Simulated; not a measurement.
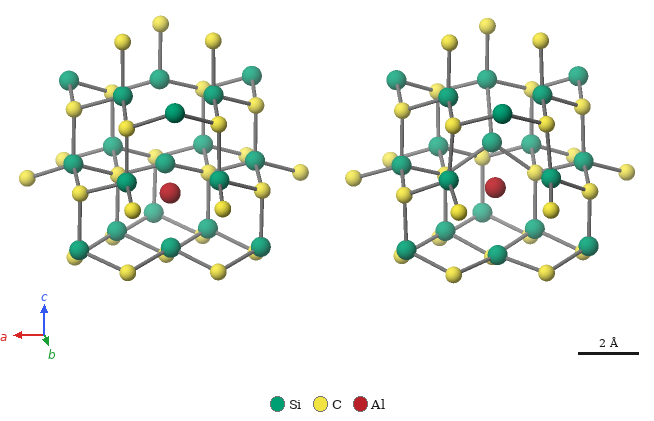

Two geometries of a defect cell of composition Si48C46Al (cell charge +1), drawn at one scale. One is the start of a relaxation, the other its converged end. The picture is a ball-and-stick view of the atoms within 5.0 Å of the atom that moves most (axes of the cell of the calculation (origin shifted)), seen from a free direction.

Method: DFT, PBEsol, PAW, plane waves. Settings: plane-wave cutoff 420 eV; k-point mesh 1 × 1 × 1; mesh shifted by (0.25, 0.25, 0.25); no spin polarisation; atoms relaxed in a fixed cell; force threshold 0.03 eV/Å; at most 80 steps.

Question: Which geometry has the lower energy?

Answer: The right one is the relaxed one. The largest move is that of a Si atom, 0.82 Å along [0 −1 1]. By element the largest moves are Si 0.82 Å, Al 0.36 Å, C 0.15 Å. The lattice vectors keep their values. Among the contacts that change: Si–Si 3.060 → 4.083 Å, Si–Si 3.069 → 2.335 Å, Si–Si 3.078 → 3.791 Å, Si–Si 3.083 → 3.738 Å. New bonds form: Si–Si (3.07 → 2.33 Å). Bond angles that change, for instance: Si–C–Si 112.3° → 90.7°, Si–C–Si 111.2° → 91.1°, Si–C–Si 106.8° → 126.0°. Over 9 geometry steps the energy falls by 8.638 eV per cell of the calculation. Largest force component: 11 eV/Å at the start, 0.023 eV/Å at the end. Cost: 13 s on 1 × NVIDIA H100 80GB HBM3 with 2 threads of AMD EPYC 7R13 Processor, peak memory 1.5 GiB.

Limits of the set-up: the cell is charged, on a uniform background, and energies carry no finite-size correction.
